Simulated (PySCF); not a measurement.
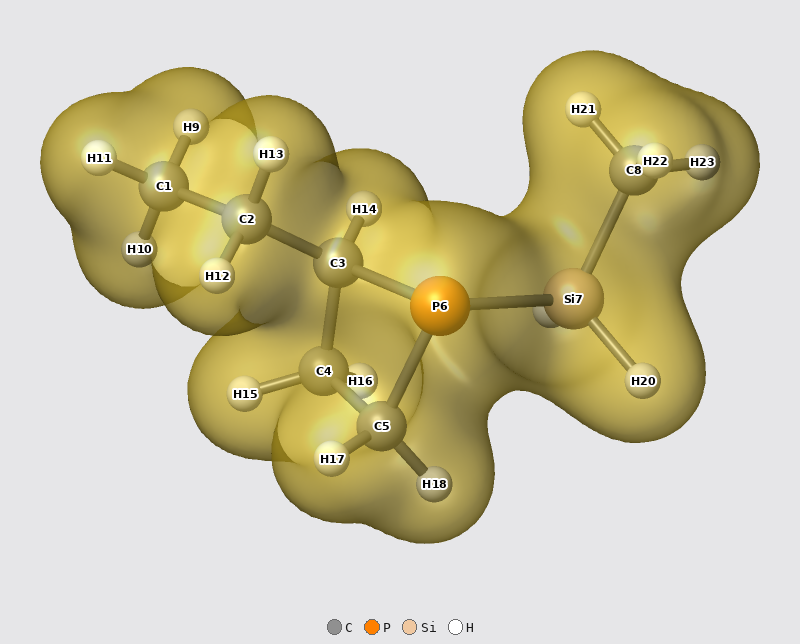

The picture shows: C6H15PSi. Isosurface of the electron density at 0.1 e/Å³ (yellow), seen across its widest extent.

Geometry: GFN2-xTB.

Method: PBE0/pcSseg-1, SCF density, gas phase, non-relativistic in PySCF.

```xyz
23

C    -2.5701    1.8263   -0.4178
C    -1.4580    1.3660    0.5179
C    -0.5818    0.2902   -0.1136
C    -1.2180   -1.1096   -0.1570
C    -0.4676   -1.7079    1.0376
P     0.7792   -0.3043    1.0642
Si    2.2273   -1.1023   -0.4599
C     3.4643    0.2967   -0.7992
H    -2.1503    2.2710   -1.3180
H    -3.1989    0.9892   -0.7127
H    -3.1950    2.5686    0.0737
H    -1.8904    0.9791    1.4441
H    -0.8293    2.2214    0.7809
H    -0.2174    0.6458   -1.0819
H    -2.3032   -1.1077   -0.0431
H    -0.9722   -1.6307   -1.0820
H    -1.0643   -1.7092    1.9515
H    -0.0552   -2.7055    0.8919
H     1.6413   -1.5377   -1.7402
H     2.8972   -2.2679    0.1335
H     2.9730    1.1652   -1.2286
H     3.9490    0.6152    0.1189
H     4.2358   -0.0249   -1.4908
```

> What does this surface tell about the bonding?

At this value the surface is in one piece. It bridges the sampled C–C (1.52 Å), C–P (1.88 Å), C–Si (1.90 Å) and Si–P (2.25 Å) contacts, where the density stays above the isovalue. On the grid the lowest density along these lines, outside the cores, is 1.6 e/Å³ (C–C, 1.52 Å), 0.97 e/Å³ (C–P, 1.88 Å), 0.78 e/Å³ (C–Si, 1.90 Å) and 0.66 e/Å³ (Si–P, 2.25 Å).

Time and hardware: the PBE0/pcSseg-1 NMR shielding run behind this (23 atoms in its input) took 81 s of wall time on one thread (processor not recorded).
